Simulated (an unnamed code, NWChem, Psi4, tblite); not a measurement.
**CH2NOSn (SMILES O=C=[N][SnH2]): the energy, rung by rung**

CH2NOSn has 6 atoms, charge 0, and is taken as a doublet. As SMILES, `O=C=[N][SnH2]`. Geometry: relaxed at PBE0-D4/def2-TZVP.

| atom | x (Å) | y (Å) | z (Å) |
| --- | --- | --- | --- |
| O | 1.5703 | -2.1298 | 1.2274 |
| C | 1.0694 | -1.2013 | 0.7247 |
| N | 0.6086 | -0.2173 | 0.2157 |
| Sn | -1.0685 | 0.5264 | -0.6496 |
| H | -0.4746 | 1.2991 | -2.0671 |
| H | -1.6631 | 1.6590 | 0.5026 |

Quantity: the energy change with the Sn4–H5 bond stretched from 1.720 to 2.236 Å, in eV. The values are calculated.

```csv
level,kind,program,value (eV),CPU time (all runs)
IPEA1-xTB,semi-empirical,tblite,1.34,-
UHF/def2-SVP (core potential),Hartree–Fock,unnamed code,0.97,8.1 s
U-revPBE/def2-SVP (core potential),GGA,unnamed code,0.69,19 s
UM06-2X/def2-SVP (core potential),hybrid meta-GGA,NWChem,0.87,-
UHSE06/def2-SVP (core potential),range-separated hybrid,unnamed code,0.84,29 s
"UB2PLYP/def2-SVP (core potential, density fitting for correlation)",double hybrid,Psi4,0.87,-
RPA@PBE/def2-SVP (core potential),RPA,unnamed code,0.85,36 s
RPA@PBE0/def2-SVP (core potential),RPA,unnamed code,0.91,39 s
UMP2/def2-SVP (core potential),perturbation theory,NWChem,1.07,-
UCCSD/def2-SVP (core potential),coupled cluster or CI,unnamed code,0.91,2.1 min
```

The first shape isn't each level's own minimum. The values span 0.69 to 1.34 eV. Spin contamination of the reference (⟨S²⟩ at least 0.1 too high) touches UHF/def2-SVP, UMP2/def2-SVP, UCCSD/def2-SVP (up to 0.11 too high). In the correlated wave-function rows the outer d shell of Sn is correlated, in sets not made for it. Times are those of the runs behind each value, whatever else they computed, on shared processors of several kinds: orders of magnitude only.

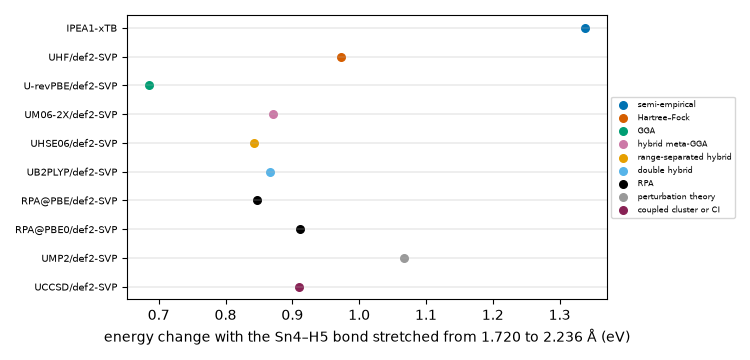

The values of the table, level by level.

Hardware for the timed runs behind this: one thread of Arm Neoverse V1. The hosts were shared, and the unnamed code was a development build.
